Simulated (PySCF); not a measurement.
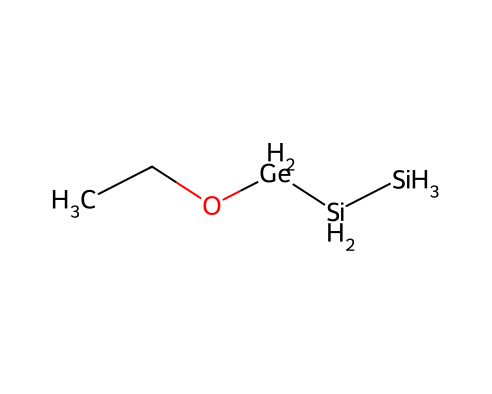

Structural formula above. The geometry was computed by an optimisation with PBE0-D3(BJ)/def2-SVP. No frequency run is at hand to confirm it as a minimum.

Describe the 3D structure.

Formula C₂H₁₂GeOSi₂. SMILES: `CC[O][GeH2][SiH2][SiH3]`. Among its groups: Si–H bond. Coordination: 2 C tetrahedral; 1 O bent; 1 Ge tetrahedral; 2 Si tetrahedral.

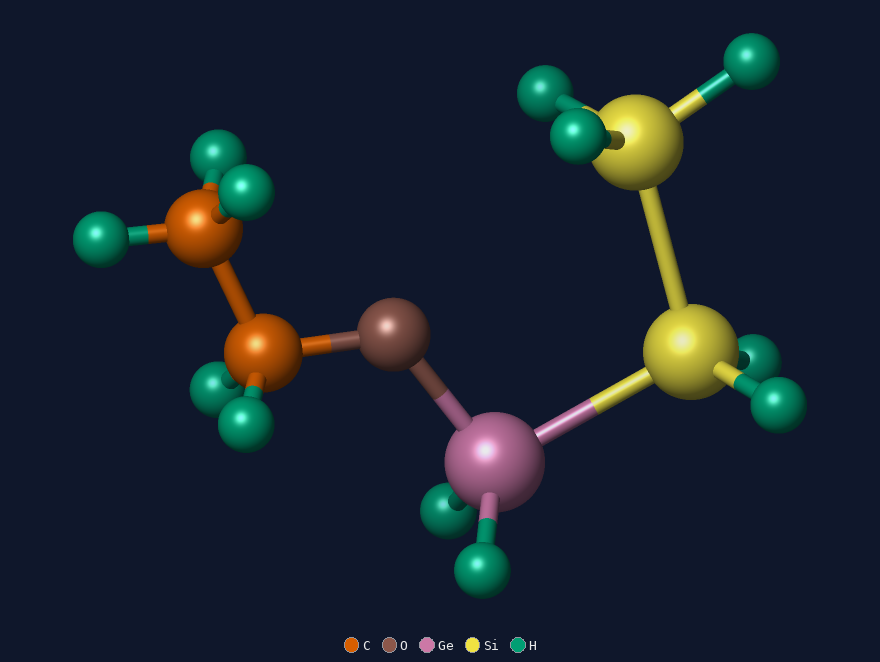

Time and hardware: the PBE0-D3(BJ)/def2-SVP geometry optimisation behind this (18 atoms in its input) took 3.3 min (wall time) on one thread (processor not recorded).
